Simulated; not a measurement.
## Single-point calculation of Sc₂AlAs₃

- system: Sc₂AlAs₃ (P-6m2, 6 atoms in the cell)
- method: DFT, PBE, plane waves, PAW, Ueff = 8 eV on Sc d, no spin polarisation

The structure was made by a generator, so it may or may not be a known phase.

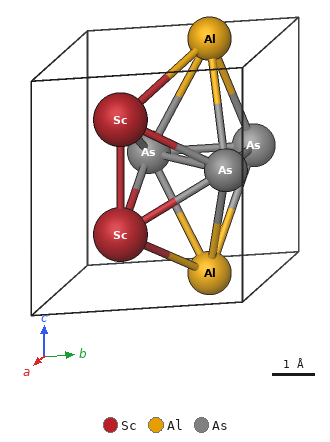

Figure 1. The structure as given in the input (ball-and-stick view of the cell of the calculation, seen slightly off an axis). An atom can appear more than once, as a periodic image. Near neighbours in the periodic cell (some may lie outside the picture): Sc has 3 Al at 3.39 Å, 6 As at 3.00 Å and 2 Sc at 2.85 to 2.97 Å; Al has 6 As at 3.28 Å and 6 Sc at 3.39 Å; As has 2 Al at 3.28 Å, 4 As at 2.62 to 2.66 Å and 4 Sc at 3.00 Å.

## Input file
```yaml
crystal:
  lattice:
    - [5.2804647915, 0.0, 0.0]
    - [-2.6402323957, 4.5730166532, 0.0]
    - [0.0, 0.0, 5.8257058999]
  atoms:
    - { symbol: Sc, position: [0.6666666667, 0.3333333333, 0.2550531582] }
    - { symbol: Sc, position: [0.6666666667, 0.3333333333, 0.7449468418] }
    - { symbol: Al, position: [0.3333333333, 0.6666666667, 0.0] }
    - { symbol: As, position: [0.1678545452, 0.8321454548, 0.5] }
    - { symbol: As, position: [0.1678545452, 0.3357090904, 0.5] }
    - { symbol: As, position: [0.6642909096, 0.8321454548, 0.5] }
basis:
  ecutwfc: "14.7 Ry"
kpoints:
  mp_grid: { grid: [12, 12, 6] }
hamiltonian:
  xc: pbe
  hubbard: { sites: [{ species: Sc, l: d, u_eff: 8.0 }], double_counting: amf }
scf:
  occupations: { method: tetrahedron_uncorrected }
output:
  forces: true
  eigenvalues: true
  stress: true
```

Launch command:
```bash
dft run input.yaml --threads 1 --pin off --max-ram 2560MiB --backend cpu --events-out ev --progress --plain --runs-dir out
```

## What the program printed
```
Warning: basis.ecutwfc = 200.00368890801178 eV is below the records' recommended 420 eV, and the density's cutoff is lower with it unless basis.ecutrho_ratio is high enough to keep the records' density cutoff: compare with a run at a higher cutoff
Sc: projections on atomic orbitals take those of the free atom [Ne] 3s2 3p6 3d1 4s2, of charge +0.00 (hamiltonian.pseudopotentials.projection_atoms); the dataset's partial waves leave at most 3.7e-7 of an orbital's norm unspanned inside its sphere
Al: projections on atomic orbitals take those of the free atom [Ne] 3s2 3p1, of charge +0.00 (hamiltonian.pseudopotentials.projection_atoms); the dataset's partial waves leave at most 3.3e-8 of an orbital's norm unspanned inside its sphere
As: projections on atomic orbitals take those of the free atom [Ar] 3d10 4s2 4p3, of charge +0.00 (hamiltonian.pseudopotentials.projection_atoms); the dataset's partial waves leave at most 1.7e-6 of an orbital's norm unspanned inside its sphere
Engine: dft, x86_64-unknown-linux-gnu
Pseudopotentials: kind: paw
Pseudopotential: Sc, paw, valence charge 11, recommended cutoff 420 eV (normal), Sc.paw
Pseudopotential: Al, paw, valence charge 3, recommended cutoff 420 eV (normal), Al.paw
Pseudopotential: As, paw, valence charge 15, recommended cutoff 420 eV (normal), As.paw
Functional definition: PBE
  parameter kappa = 0.804
  parameter beta = 0.06672455060314922
  exchange = pbe_x(kappa = kappa, mu = beta*pi^2/3)
  correlation = pbe_c(beta = beta)
Crystal: 6 atoms, lattice volume = 140.677 Å³
Basis set: ecut = 200.00368890801178 eV, 889 PW (Γ), exchange–correlation on 50×50×54 points (8 copies of the dense FFT grid, shifted against one another)
Bands: 42, of which v1, the nominal top of the filled ones, is band 35 counted from 1 (34 counted from 0)
Symmetry: 12 space group operations
Space group: P-6m2 (ITA 187), of the structure as read, at distance tolerance 5.2e-5 Å
k-points: 76 of 864 (time reversal used)
Non-local potential: Sc, projectors of the file, l = 0: 3, l = 1: 2, l = 2: 3, l = 3: 1
Non-local potential: Al, projectors of the file, l = 0: 2, l = 1: 2, l = 2: 1
Non-local potential: As, projectors of the file, l = 0: 2, l = 1: 2, l = 2: 3, l = 3: 1
PAW form: soft (Blöchl's): semilocal exchange-correlation on the pseudo side does not see the compensation charge
PAW one-centre angular grid: Sc, 590 points (default); XC on 64 Gauss nodes
PAW one-centre angular grid: Al, 110 points (default); XC on 64 Gauss nodes
PAW one-centre angular grid: As, 590 points (default); XC on 64 Gauss nodes
Initial density: superposition of atomic densities (chi_scale 0.1, normalization cell, long waves of neutral atoms under a Hubbard term (reshape's long-wave potential 0.03 eV rms, cloud 2.89 Å wide))
Initial wavefunctions: pseudopotential atomic-orbital guess
Functional: x = pbe(κ = 0.804, μ = 0.2195149727645171), c = pbe(β = 0.06672455060314922)
SCF iter   1: F=—  HF=-19366.415497 eV  |F-HF|=—  |Δ(HF+E_count)|=         —  Δρ=8.40e-2  dr2=3.43e1  ethr=3.10e-3  ⟨swp⟩=5.5  Hψ=12507  notcnv=0
preconditioner: auto → Kerker (q_TF=auto, 2.429 Å⁻¹)  [metal: no gap  n_scr=28 (ndim 8)  ℏωp=15.3 eV  f_vac=0.024]
SCF iter   2: F=—  HF=-19359.511398 eV  |F-HF|=—  |Δ(HF+E_count)|=    6.90e0  Δρ=2.98e-2  dr2=1.44e0  ethr=3.10e-3  ⟨swp⟩=3.1  Hψ=7019  notcnv=0  defer=145
SCF iter   3: F=—  HF=-19359.547741 eV  |F-HF|=—  |Δ(HF+E_count)|=   3.63e-2  Δρ=1.83e-2  dr2=7.17e-1  ethr=2.06e-3  ⟨swp⟩=3.3  Hψ=6855  notcnv=0  defer=134
SCF iter   4: F=—  HF=-19360.194559 eV  |F-HF|=—  |Δ(HF+E_count)|=   6.47e-1  Δρ=1.35e-2  dr2=4.14e-1  ethr=1.02e-3  ⟨swp⟩=3.4  Hψ=5809  notcnv=0  defer=130
SCF iter   5: F=—  HF=-19360.353372 eV  |F-HF|=—  |Δ(HF+E_count)|=   1.59e-1  Δρ=6.29e-3  dr2=1.06e-1  ethr=5.91e-4  ⟨swp⟩=3.7  Hψ=7379  notcnv=0  defer=128
SCF iter   6: F=—  HF=-19360.397803 eV  |F-HF|=—  |Δ(HF+E_count)|=   4.44e-2  Δρ=2.05e-3  dr2=1.53e-2  ethr=1.51e-4  ⟨swp⟩=2.6  Hψ=4451  notcnv=0  defer=132
SCF iter   7: F=—  HF=-19360.397650 eV  |F-HF|=—  |Δ(HF+E_count)|=   1.53e-4  Δρ=7.99e-4  dr2=2.45e-3  ethr=2.18e-5  ⟨swp⟩=2.6  Hψ=4251  notcnv=0  defer=134
SCF iter   8: F=—  HF=-19360.398288 eV  |F-HF|=—  |Δ(HF+E_count)|=   6.37e-4  Δρ=3.78e-4  dr2=6.18e-4  ethr=3.49e-6  ⟨swp⟩=3.1  Hψ=4415  notcnv=0  defer=135
SCF iter   9: F=—  HF=-19360.398444 eV  |F-HF|=—  |Δ(HF+E_count)|=   1.56e-4  Δρ=1.66e-4  dr2=9.65e-5  ethr=8.83e-7  ⟨swp⟩=2.8  Hψ=4209  notcnv=0  defer=135
SCF iter  10: F=—  HF=-19360.398509 eV  |F-HF|=—  |Δ(HF+E_count)|=   6.53e-5  Δρ=4.63e-5  dr2=5.85e-6  ethr=1.38e-7  ⟨swp⟩=3.0  Hψ=4316  notcnv=0  defer=135
SCF iter  11: F=—  HF=-19360.398516 eV  |F-HF|=—  |Δ(HF+E_count)|=   6.74e-6  Δρ=1.55e-5  dr2=3.60e-7  ethr=8.35e-9  ⟨swp⟩=3.2  Hψ=4327  notcnv=0  defer=135
SCF iter  12: F=-19360.398517 eV  HF=-19360.398517 eV  |F-HF|=1.75e-8  |Δ(HF+E_count)|=   7.27e-7  Δρ=3.52e-6  dr2=3.43e-8  ethr=1.43e-10  ⟨swp⟩=9.9  Hψ=12586  notcnv=0
SCF 1 converged in 12 iterations: F = -19360.398517 eV  dr2 = 3.43e-8
  greatest PAW one-centre occupation: 1.053 electrons in one spin orbital (limit 2), on the Sc atom at site 0 (counted from 0), in its partial waves of l = 1
```

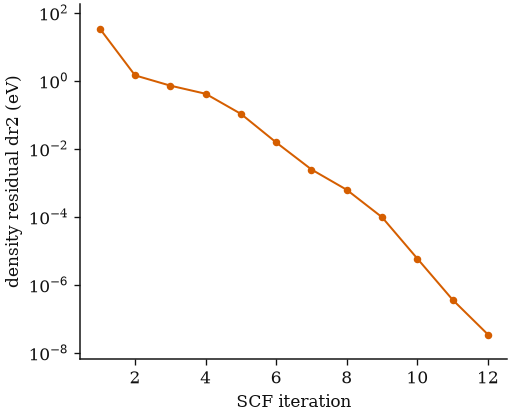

Figure 2. Convergence of the self-consistent field: density residual dr2 against the SCF iteration. The residual falls at every step.

```
SCF converged after 12 iterations
Free energy (F): -19360.398517 eV
Harris-Foulkes:  -19360.398517 eV  (|F-HF|=1.75e-8)
Internal energy: -19360.398514 eV  (E = F + TS)
E sigma→0 (E₀):  -19360.398517 eV
Entropy (-TS):   -0.000002 eV (-0.000 meV/atom)
Fermi energy:    8.610130 eV
--- Per-component energies (eV) ---
  E_band       = -1226.793118
  E_kinetic    = 882.571576
  E_local      = -9280.876909  (includes V_loc(G=0)·N_el)
  E_nonlocal   = -1717.598152
  E_hartree    = 4617.248363
  E_xc         = -492.393586
  E_vxc        = -532.714930  (∫ρ·V_xc dr)
  E_hubbard    = -5.185407  (on-site DFT+U / exact-exchange correction)
  E_vhub       = -10.370613  (the Hubbard potential's part of the band-sum identity)
  E_paw        = -7996.329559  (= ΣΔE_a)
  E_vpaw       = 197.699642  (= ΣTr[D̂ρ^β])
  E_aug_tail   = -0.009517  (compensation charges beyond the density's cutoff)
  E_ewald      = -5367.825322
  E_smearing   = -0.000002  (= −TS)
  E_closure    = -0.000000  (closes the sum)
  Σ components = -19360.398517   (vs F -19360.398517, Δ=0.00e0)
DFT+U double counting: amf (around mean field; hamiltonian.hubbard.double_counting)
--- Forces (eV/Å), atoms counted from 1 ---
  atom   1  Sc    -0.00000000     0.00000000    -0.24593736
  atom   2  Sc     0.00000000     0.00000000     0.24593736
  atom   3  Al    -0.00000000     0.00000000     0.00000000
  atom   4  As     0.11930704    -0.06888195     0.00000000
  atom   5  As     0.00000000     0.13776390     0.00000000
  atom   6  As    -0.11930704    -0.06888195     0.00000000
  max |Σ_I F_I| component: 2.78e-17 eV/Å
--- Stress (GPa, compression-positive) ---
        6.025120      -0.000000       0.000000
       -0.000000       6.025120       0.000000
        0.000000       0.000000       7.645087
  P = ⅓ Tr σ = 6.5651 GPa (65.651 kbar)
--- Band table (eV; the first three rows and the last of 76) ---
  k-point 0: bands = ["-40.4353", "-40.3864", "-31.1012", "-31.1012", "-31.0956", "-31.0560", "-30.9718", "-30.9718", "-30.9215", "-30.8601", "-30.8601", "-30.8361", "-30.8361", "-30.8019", "-30.7584", "-30.7171", "-30.7171", "-18.9541", "-18.9541", "-18.9315", "-18.9315", "-18.4283", "-17.7969", "-5.5260", "-0.4229", "-0.4229", "1.7807", "3.2603", "3.9546", "3.9546", "4.2787", "5.4505", "8.0438", "8.0438", "9.5873", "9.5873", "10.4354", "11.1676", "11.6239", "11.6239", "11.8718", "12.7966"]
  k-point 1: bands = ["-40.4259", "-40.3821", "-31.0756", "-31.0756", "-31.0616", "-31.0000", "-30.9561", "-30.9561", "-30.9036", "-30.8833", "-30.8458", "-30.8458", "-30.8217", "-30.8217", "-30.7659", "-30.6794", "-30.6794", "-18.9373", "-18.9373", "-18.9054", "-18.9054", "-18.4244", "-17.8278", "-5.5149", "-0.4152", "-0.4152", "1.7906", "2.7650", "3.9621", "3.9621", "4.9824", "5.6738", "7.7873", "7.7873", "9.9202", "9.9202", "10.1785", "10.8070", "11.7814", "11.7814", "11.8003", "12.8919"]
  k-point 2: bands = ["-40.4071", "-40.3761", "-31.0849", "-31.0849", "-31.0305", "-31.0301", "-31.0169", "-30.9633", "-30.9633", "-30.8917", "-30.8772", "-30.8772", "-30.8667", "-30.8667", "-30.6802", "-30.6802", "-30.6789", "-18.9589", "-18.9589", "-18.8941", "-18.8941", "-18.3165", "-18.0215", "-5.4994", "-0.4101", "-0.4101", "1.8154", "2.2379", "3.9699", "3.9699", "6.0553", "6.2133", "7.4321", "7.4321", "9.4202", "10.2922", "10.3826", "10.3826", "11.5783", "12.1997", "12.1997", "12.3881"]
  k-point 75: bands = ["-40.3926", "-40.3766", "-31.0794", "-31.0739", "-31.0687", "-31.0124", "-31.0119", "-30.9494", "-30.9368", "-30.9008", "-30.8958", "-30.8621", "-30.8611", "-30.8423", "-30.8412", "-30.7715", "-30.7658", "-18.9820", "-18.9819", "-18.9630", "-18.9630", "-18.1858", "-18.0333", "-3.9906", "-3.6758", "-1.2183", "3.1915", "5.2644", "5.2945", "5.3559", "5.6823", "6.0158", "7.3078", "7.3788", "8.5046", "9.6549", "9.8359", "9.9619", "10.5684", "10.9808", "11.4477", "11.7050"]
Occupation matrices written to [file]
```

## Results in brief

- outcome: converged
- space group (tolerance 0.01 Å): P-6m2 (187)
- electrons treated: 70
- free energy: −19360.3985 eV
- Fermi energy: 8.610 eV
- gap on the k-point mesh: none (metallic)
- pressure: 6.57 GPa
- largest force (length of the vector): 0.246 eV/Å
- hardware: 1 thread of Intel Xeon (Sapphire Rapids), 64 GiB of memory available, shared host
- wall time: 18 s
- peak memory: 0.52 GiB

Settings chosen away from the usual ones: basis.ecutwfc set to 14.7 Ry (from 420); hamiltonian.hubbard set to {"sites": [{"species": "Sc", "l": "d", "u_eff": 8.0}], "double_counting": "amf"}; scf.occupations.width removed; scf.occupations.method set to tetrahedron_uncorrected (from gaussian). These settings are looser than, or depart from, a standard set-up, so the numbers are not reference values for this system. Warnings of the run: the cutoff is below the recommended one.
